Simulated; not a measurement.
**C2H8OSi: density, localisation and related maps**

| atom | x (Å) | y (Å) | z (Å) |
| --- | --- | --- | --- |
| C | -1.1541 | -3.5441 | 0.2686 |
| C | -2.0753 | -0.6141 | 0.2270 |
| O | 0.5883 | -1.4005 | -0.7278 |
| Si | -0.5977 | -1.7572 | 0.4022 |
| H | -1.8725 | -3.7945 | 1.0671 |
| H | -1.6522 | -3.7440 | -0.6954 |
| H | -0.3002 | -4.2350 | 0.3558 |
| H | 0.0719 | -1.5280 | 1.7146 |
| H | -1.7707 | 0.4431 | 0.2876 |
| H | -2.5916 | -0.7613 | -0.7369 |
| H | -2.8132 | -0.7979 | 1.0258 |
| H | 0.3415 | -1.4925 | -1.6547 |

Geometry: r2SCAN-D4/def2-SVP.

All numbers below come from isolated molecule in a Gaussian basis; Kohn-Sham density functional theory, functional PBE0.

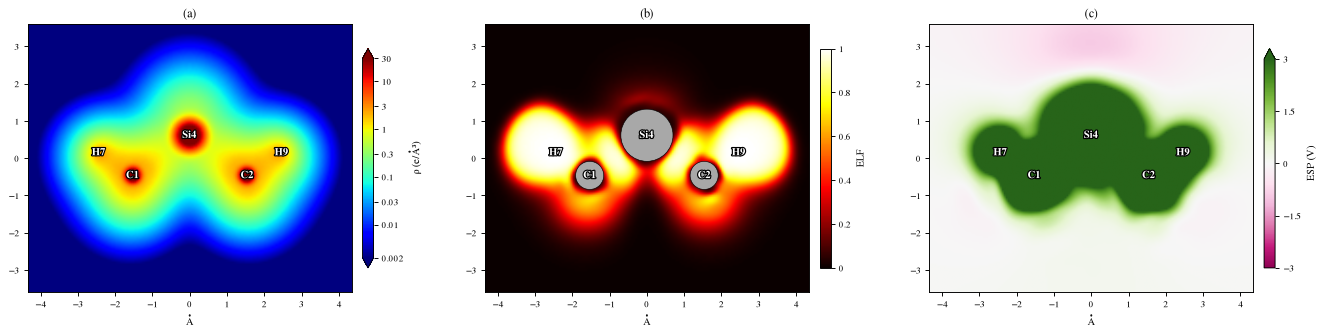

Figure 1. (a) electron density; (b) ELF; (c) electrostatic potential on the plane of atoms Si4, C1 and H7. Grey discs cover the atomic cores in the ELF map.

**Read the bonding off the picture.**

The plane passes through C, Si and H nuclei.
C–Si (1.88 Å): ρ is about 0.97 e/Å³ halfway; the ELF peaks at about 0.95 between the atoms; a covalent bond.
C–H (1.10 Å): the density is about 1.9 e/Å³ at the midpoint; the ELF climbs to about 1 towards the hydrogen, as it does in any bond to H: a covalent bond by its length.
In this plane, outside the dense part of the molecule, the potential is most negative (−0.9 V) near O3, which lies off the plane.

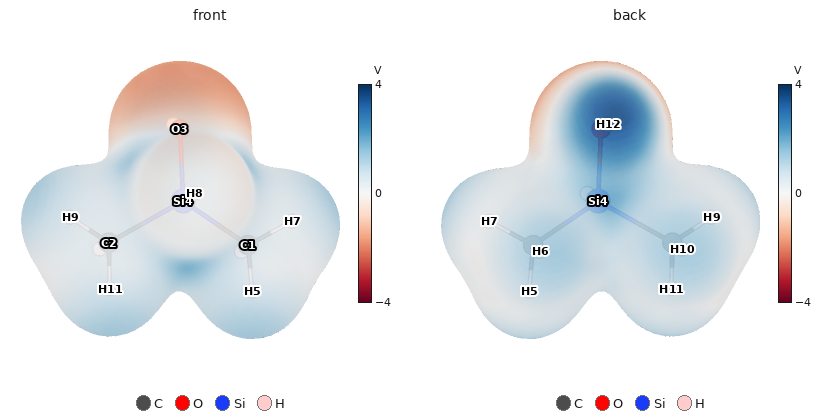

Figure 2. The molecular electrostatic potential painted on the density surface at 0.004 e/bohr³, seen from the front and from behind; red is negative and blue positive.

**Where is the surface potential most negative and most positive?**

The most negative region (about −1.7 V, or −39 kcal/mol for a unit charge) lies over O3, the most positive (about +3.4 V, or +78 kcal/mol for a unit charge) over H12. O3 is a likely acceptor of a hydrogen bond.

**What dipole moment does the calculation give?**

Its dipole moment is 1.91 D.

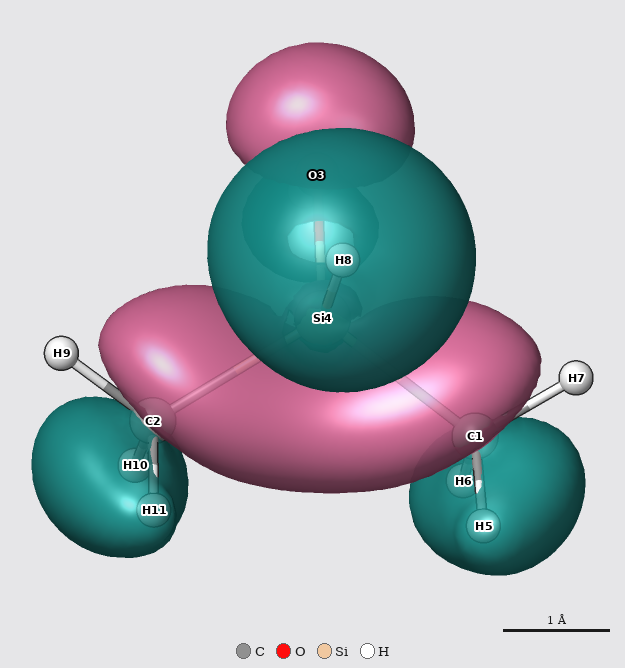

Figure 3. The HOMO−1 at ±0.08 Å⁻³ᐟ² (teal and pink are the two phases), seen at a tilt.

**What is the character of this orbital?**

Its weight (Hirshfeld) is mainly on Si4 (about 25 %), H8 (about 25 %), O3 (about 15 %), C2 (about 15 %) and C1 (about 15 %). Its energy is −8.69 eV.

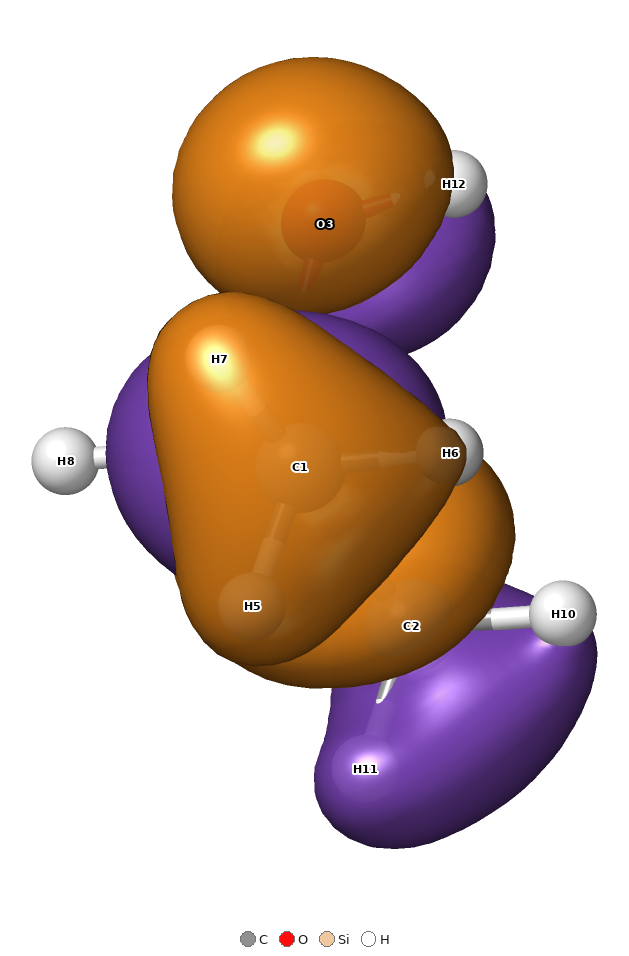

Figure 4. The HOMO at ±0.08 Å⁻³ᐟ² (orange and purple are the two phases), seen at an oblique angle.

**Describe this orbital and give its energy.**

Its weight (Hirshfeld) is mainly on O3 (about 30 %), C1 (about 20 %), C2 (about 20 %) and Si4 (about 15 %). Its energy is −8.21 eV.

Cost: the run behind this (12 atoms in its input) needed 20 s of wall time on 2 threads of Intel Xeon at 2.5 GHz (Skylake/Cascade Lake). The command was `dft run input.yaml --threads 2 --pin off --max-ram 4350MiB --events-out events.jsonl --progress --plain --runs-dir runs`. The host was shared with other jobs. The program was a development build.
